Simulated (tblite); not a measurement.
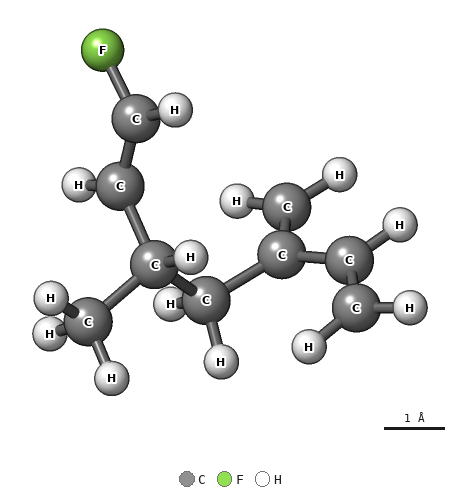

The structure as given in the input (ball-and-stick view, seen at a tilt). Bond lengths as drawn: C–C 1.33 to 1.55 Å, C–F 1.35 Å and C–H 1.08 to 1.10 Å.

# C₉H₁₃F: geometry relaxation (part 1 of 2)

System: C₉H₁₃F.
Method: GFN2-xTB geometry optimisation, gas phase (tblite 0.8.0).

### Output
```
step      E/eV     max force
  0    -831.29063    1.549
  1    -831.33076    0.953
  2    -831.34972    0.249
  3    -831.35748    0.252
  4    -831.36709    0.287
  5    -831.37097    0.196
  6    -831.37445    0.145
  7    -831.37737    0.149
  8    -831.37922    0.087
  9    -831.38014    0.080
 10    -831.38096    0.082
 11    -831.38199    0.097
 12    -831.38325    0.086
 13    -831.38418    0.076
 14    -831.38495    0.054
 15    -831.38551    0.050
 16    -831.38596    0.050
 17    -831.38635    0.051
 18    -831.38679    0.047
 19    -831.38734    0.057
 20    -831.38800    0.065
 21    -831.38873    0.061
 22    -831.38947    0.059
 23    -831.39025    0.070
 24    -831.39109    0.080
 25    -831.39187    0.070
 26    -831.39246    0.045
 27    -831.39283    0.037
 28    -831.39283    0.037
 29    -831.39297    0.025
 30    -831.39325    0.038
 31    -831.39332    0.029
 32    -831.39346    0.031
 33    -831.39354    0.033
 34    -831.39365    0.027
 35    -831.39379    0.026
 36    -831.39395    0.029
 37    -831.39409    0.031
 38    -831.39421    0.031
 39    -831.39432    0.025
 40    -831.39442    0.025
 41    -831.39452    0.024
 42    -831.39459    0.021
 43    -831.39466    0.018
 44    -831.39472    0.018
 45    -831.39478    0.017
 46    -831.39484    0.020
 47    -831.39490    0.021
 48    -831.39499    0.024
 49    -831.39511    0.024
 50    -831.39524    0.023
 51    -831.39535    0.021
 52    -831.39546    0.024
 53    -831.39558    0.027
 54    -831.39573    0.029
 55    -831.39590    0.028
 56    -831.39608    0.024
 57    -831.39624    0.026
 58    -831.39638    0.024
 59    -831.39651    0.024
 60    -831.39662    0.023
 61    -831.39674    0.027
 62    -831.39686    0.027
 63    -831.39695    0.021
 64    -831.39703    0.024
 65    -831.39710    0.020
 66    -831.39717    0.025
 67    -831.39725    0.019
 68    -831.39731    0.015
 69    -831.39737    0.017
 70    -831.39744    0.021
 71    -831.39754    0.026
 72    -831.39762    0.018
 73    -831.39767    0.015
 74    -831.39770    0.014
 75    -831.39772    0.013
 76    -831.39776    0.013
 77    -831.39779    0.013
 78    -831.39781    0.015
 79    -831.39785    0.017
 80    -831.39791    0.018
 81    -831.39798    0.019
 82    -831.39804    0.017
 83    -831.39810    0.016
 84    -831.39814    0.018
 85    -831.39820    0.018
 86    -831.39826    0.017
 87    -831.39831    0.012
 88    -831.39835    0.013
 89    -831.39840    0.014
 90    -831.39844    0.016
 91    -831.39848    0.013
 92    -831.39852    0.013
 93    -831.39855    0.012
 94    -831.39858    0.012
 95    -831.39860    0.009
 96    -831.39862    0.019
 97    -831.39863    0.008
 98    -831.39865    0.009
 99    -831.39866    0.009
100    -831.39867    0.007
101    -831.39869    0.008
102    -831.39870    0.008
103    -831.39871    0.008
104    -831.39872    0.009
105    -831.39874    0.009
106    -831.39875    0.007
107    -831.39876    0.007
108    -831.39877    0.005
109    -831.39878    0.007
110    -831.39878    0.007
111    -831.39879    0.006
112    -831.39880    0.007
113    -831.39881    0.006
114    -831.39882    0.007
115    -831.39884    0.008
116    -831.39886    0.009
117    -831.39888    0.009
118    -831.39890    0.009
119    -831.39892    0.008
120    -831.39893    0.005
121    -831.39894    0.004
122    -831.39894    0.004
```

### Trajectory as extended XYZ (Å, eV, eV/Å), 12 frames, from step=0 to step=122
```
23
Properties=species:S:1:pos:R:3:forces:R:3 step=0 energy=-831.29063
C     2.5695    0.7725    0.8796   -0.5420  -0.3130  -0.6290
C     2.2787    0.5529   -0.4194    0.2850   0.1060   1.5190
C     1.2494   -0.3212   -0.9368   -0.5990  -0.3160  -1.0130
C     1.1485   -0.4885   -2.2784   -0.0930  -0.0210   1.0140
C     0.2830   -1.0414    0.0015    0.3290  -0.0740  -0.3120
C    -0.8371   -0.1420    0.5741    0.1770   0.0920   0.1430
C    -1.5957   -0.8966    1.6624   -0.2750  -0.1670   0.5500
C    -1.7984    0.3139   -0.4832   -0.0540   0.2290  -0.3700
C    -1.9829    1.5813   -0.8310    0.2130  -0.1850   0.2730
F    -2.8716    1.9277   -1.7854    0.0910  -0.0380   0.0950
H     3.3697    1.4418    1.1510   -0.0730  -0.0770   0.0570
H     2.0110    0.3132    1.6976    0.2930   0.2070  -0.3780
H     2.9009    1.0585   -1.1365   -0.0170   0.0090  -0.3210
H     1.8244   -0.0066   -2.9714   -0.1430  -0.0570   0.1470
H     0.3852   -1.1296   -2.7013    0.1910   0.1370   0.0260
H     0.8559   -1.5009    0.8198   -0.1180   0.3230  -0.0450
H    -0.1777   -1.8834   -0.5299    0.0020   0.2240  -0.0780
H    -0.3803    0.7329    1.0513    0.0290   0.0470  -0.1900
H    -2.3859   -0.2722    2.1065    0.2530  -0.1610  -0.2670
H    -2.0595   -1.8070    1.2776    0.0550   0.1350  -0.0390
H    -0.9254   -1.1874    2.4821   -0.0970   0.0830  -0.2760
H    -2.3831   -0.4502   -1.0033    0.2620   0.2150   0.2460
H    -1.4831    2.4594   -0.4110   -0.1700  -0.3990  -0.1540
23
Properties=species:S:1:pos:R:3:forces:R:3 step=11 energy=-831.38199
C     2.5468    0.7671    0.8803   -0.0530  -0.0190  -0.0790
C     2.2594    0.5486   -0.3988    0.0170  -0.0060   0.0250
C     1.2192   -0.3168   -0.9384   -0.0320  -0.0290  -0.0300
C     1.1294   -0.4886   -2.2585   -0.0020   0.0150   0.0940
C     0.2836   -1.0348   -0.0060   -0.0390   0.0000   0.0390
C    -0.8217   -0.1320    0.5801    0.0620   0.0090   0.0090
C    -1.5906   -0.8942    1.6638    0.0200   0.0260  -0.0110
C    -1.7746    0.3074   -0.4863    0.0490  -0.0070  -0.0010
C    -1.9669    1.5671   -0.8229    0.0020  -0.0630   0.0120
F    -2.8568    1.9127   -1.7725    0.0050   0.0400  -0.0270
H     3.3519    1.4233    1.1628    0.0100   0.0030   0.0120
H     2.0078    0.3108    1.6923   -0.0290  -0.0140   0.0040
H     2.8603    1.0321   -1.1590    0.0070   0.0490   0.0200
H     1.8061    0.0019   -2.9363   -0.0220   0.0260  -0.0500
H     0.3873   -1.1306   -2.7004   -0.0020   0.0060  -0.0170
H     0.8556   -1.4556    0.8238   -0.0050  -0.0180  -0.0270
H    -0.1896   -1.8563   -0.5466   -0.0050  -0.0280   0.0360
H    -0.3549    0.7528    1.0244   -0.0150  -0.0080  -0.0060
H    -2.3771   -0.2691    2.0788   -0.0090   0.0120   0.0130
H    -2.0463   -1.7923    1.2538    0.0020   0.0020  -0.0340
H    -0.9214   -1.1892    2.4681    0.0080   0.0090   0.0220
H    -2.3427   -0.4672   -0.9839    0.0330   0.0220   0.0090
H    -1.4694    2.4297   -0.4026   -0.0040  -0.0280  -0.0120
23
Properties=species:S:1:pos:R:3:forces:R:3 step=22 energy=-831.38947
C     2.5189    0.7577    0.8822   -0.0130  -0.0060   0.0160
C     2.2425    0.5498   -0.3997   -0.0040   0.0020  -0.0290
C     1.2142   -0.3284   -0.9430   -0.0480   0.0170   0.0140
C     1.1019   -0.4827   -2.2622   -0.0010   0.0280  -0.0130
C     0.2954   -1.0485    0.0036   -0.0440  -0.0060   0.0220
C    -0.7970   -0.1296    0.5840   -0.0350   0.0010   0.0320
C    -1.5809   -0.8789    1.6653   -0.0140  -0.0120   0.0160
C    -1.7411    0.2998   -0.4934    0.0120  -0.0040  -0.0070
C    -1.9415    1.5574   -0.8300   -0.0110  -0.0030   0.0070
F    -2.8233    1.9068   -1.7867    0.0260   0.0010  -0.0070
H     3.3198    1.4132    1.1808   -0.0290   0.0100   0.0020
H     1.9727    0.2882    1.6812    0.0140  -0.0220   0.0350
H     2.8356    1.0618   -1.1457    0.0200   0.0010  -0.0520
H     1.7495    0.0370   -2.9475    0.0150   0.0090  -0.0190
H     0.3660   -1.1295   -2.7093   -0.0040   0.0060   0.0460
H     0.8754   -1.4686    0.8271   -0.0030  -0.0120  -0.0060
H    -0.1980   -1.8698   -0.5187    0.0470  -0.0330  -0.0150
H    -0.3339    0.7598    1.0192    0.0320  -0.0090   0.0200
H    -2.3721   -0.2539    2.0735    0.0270   0.0310  -0.0180
H    -2.0376   -1.7730    1.2462    0.0100  -0.0120   0.0080
H    -0.9242   -1.1775    2.4793    0.0070   0.0060  -0.0090
H    -2.2925   -0.4841   -0.9930    0.0010   0.0230  -0.0250
H    -1.4543    2.4199   -0.3975   -0.0030  -0.0180  -0.0190
23
Properties=species:S:1:pos:R:3:forces:R:3 step=33 energy=-831.39354
C     2.5021    0.7540    0.8849    0.0010  -0.0060   0.0040
C     2.2303    0.5545   -0.3996    0.0030  -0.0050  -0.0240
C     1.2065   -0.3282   -0.9437   -0.0080   0.0070   0.0100
C     1.0807   -0.4703   -2.2629    0.0000   0.0010   0.0060
C     0.2996   -1.0607    0.0059   -0.0060   0.0040   0.0060
C    -0.7903   -0.1384    0.5861    0.0140   0.0010  -0.0010
C    -1.5786   -0.8745    1.6714   -0.0070   0.0020  -0.0010
C    -1.7233    0.2974   -0.4988    0.0030  -0.0320   0.0090
C    -1.9234    1.5547   -0.8351    0.0060   0.0090  -0.0040
F    -2.7904    1.9004   -1.8063    0.0110   0.0070  -0.0100
H     3.2900    1.4202    1.1927   -0.0060   0.0050  -0.0020
H     1.9647    0.2643    1.6788    0.0160   0.0080   0.0130
H     2.8190    1.0732   -1.1462   -0.0100   0.0080  -0.0030
H     1.7150    0.0574   -2.9548    0.0060   0.0080  -0.0010
H     0.3440   -1.1230   -2.6988   -0.0120   0.0050   0.0020
H     0.8869   -1.4756    0.8268   -0.0100  -0.0090  -0.0010
H    -0.1829   -1.8891   -0.5158    0.0030   0.0000   0.0010
H    -0.3169    0.7455    1.0229    0.0020   0.0010  -0.0080
H    -2.3624   -0.2352    2.0693   -0.0120   0.0160   0.0090
H    -2.0402   -1.7696    1.2619   -0.0070  -0.0230   0.0020
H    -0.9238   -1.1666    2.4889    0.0080  -0.0040  -0.0030
H    -2.2663   -0.4825   -1.0135   -0.0020   0.0010  -0.0060
H    -1.4450    2.4191   -0.3982    0.0060  -0.0040   0.0010
23
Properties=species:S:1:pos:R:3:forces:R:3 step=44 energy=-831.39472
C     2.5088    0.7579    0.8846   -0.0030   0.0000  -0.0090
C     2.2267    0.5558   -0.3977   -0.0030  -0.0010   0.0060
C     1.2036   -0.3300   -0.9381   -0.0040   0.0120  -0.0130
C     1.0737   -0.4641   -2.2581    0.0010   0.0000   0.0050
C     0.2956   -1.0661    0.0079    0.0120   0.0000  -0.0090
C    -0.7952   -0.1444    0.5853    0.0010  -0.0060   0.0060
C    -1.5821   -0.8763    1.6743   -0.0080  -0.0050   0.0060
C    -1.7243    0.2900   -0.5034    0.0000   0.0020   0.0040
C    -1.9116    1.5494   -0.8407    0.0050  -0.0040  -0.0050
F    -2.7647    1.9056   -1.8202    0.0060   0.0030   0.0000
H     3.2918    1.4349    1.1826   -0.0080  -0.0070  -0.0010
H     1.9865    0.2650    1.6869    0.0060  -0.0020  -0.0090
H     2.8019    1.0837   -1.1487   -0.0030  -0.0020   0.0070
H     1.7118    0.0625   -2.9481   -0.0170   0.0050   0.0050
H     0.3298   -1.1076   -2.6961    0.0090   0.0000   0.0040
H     0.8791   -1.4845    0.8298    0.0000   0.0020  -0.0030
H    -0.1849   -1.8920   -0.5196    0.0030  -0.0040   0.0110
H    -0.3208    0.7414    1.0170    0.0010   0.0000   0.0120
H    -2.3629   -0.2339    2.0742   -0.0010   0.0080   0.0050
H    -2.0479   -1.7730    1.2718    0.0040  -0.0020  -0.0090
H    -0.9228   -1.1675    2.4889   -0.0040   0.0020   0.0010
H    -2.2674   -0.4874   -1.0216    0.0010   0.0010  -0.0020
H    -1.4296    2.4077   -0.3953    0.0020  -0.0030  -0.0110
23
Properties=species:S:1:pos:R:3:forces:R:3 step=55 energy=-831.39590
C     2.5108    0.7571    0.8817    0.0000   0.0110  -0.0080
C     2.2132    0.5660   -0.3989   -0.0050  -0.0050   0.0060
C     1.1926   -0.3251   -0.9358    0.0090  -0.0030   0.0020
C     1.0544   -0.4515   -2.2557    0.0050  -0.0080   0.0060
C     0.2973   -1.0710    0.0151    0.0020   0.0110  -0.0040
C    -0.7973   -0.1520    0.5923   -0.0110  -0.0040   0.0090
C    -1.5904   -0.8811    1.6795   -0.0020  -0.0060  -0.0050
C    -1.7175    0.2848   -0.5045    0.0090   0.0010   0.0130
C    -1.8843    1.5438   -0.8551    0.0150  -0.0130  -0.0040
F    -2.7227    1.9037   -1.8463    0.0150  -0.0030   0.0160
H     3.2897    1.4415    1.1734    0.0010  -0.0140   0.0070
H     2.0078    0.2505    1.6882   -0.0010   0.0090  -0.0260
H     2.7770    1.1039   -1.1519   -0.0200   0.0040   0.0170
H     1.6775    0.0943   -2.9450   -0.0150  -0.0180   0.0040
H     0.3219   -1.1082   -2.6934   -0.0020   0.0210   0.0040
H     0.8875   -1.4831    0.8354   -0.0070   0.0050  -0.0040
H    -0.1801   -1.9016   -0.5082    0.0070   0.0040   0.0080
H    -0.3246    0.7321    1.0306    0.0020  -0.0020  -0.0150
H    -2.3679   -0.2332    2.0787    0.0120  -0.0090  -0.0080
H    -2.0607   -1.7756    1.2767    0.0060   0.0060  -0.0070
H    -0.9338   -1.1757    2.4955   -0.0100   0.0040  -0.0130
H    -2.2636   -0.4911   -1.0230    0.0050   0.0170   0.0170
H    -1.3916    2.3984   -0.4134   -0.0140  -0.0090  -0.0160
```

The GFN2-xTB geometry optimisation behind this (23 atoms in its input) took 0.75 s of wall time on one thread of AMD EPYC 9R14. The host was shared, so the time is rough.
